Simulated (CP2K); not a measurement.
# Ethylene glycol: bond lengths and angles

Ethylene glycol (C₂H₆O₂), its geometry optimised with PBE in CP2K. Hydrogen atoms carry no label.

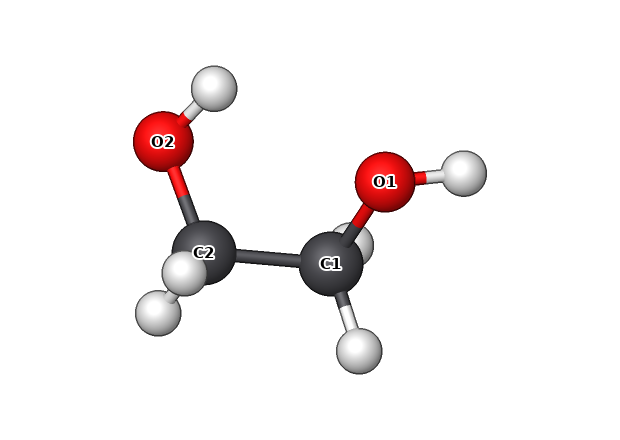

The atoms other than hydrogen don't lie in one plane. Among the bonds without hydrogen the shortest is a C–O bond with 1.434 Å, the longest a C–C bond with 1.517 Å.

```
 bond  length (Å)
O1–C1       1.445
C1–C2       1.517
C2–O2       1.434
```

```
   angle  degrees
O1–C1–C2    106.5
C1–C2–O2    111.8
```

Measured cost: 3.2 min on 2 threads of Arm Neoverse V1, shared host (CP2K, relaxation, PBE, C2H6O2, 10 atoms, basis TZV2P-MOLOPT).
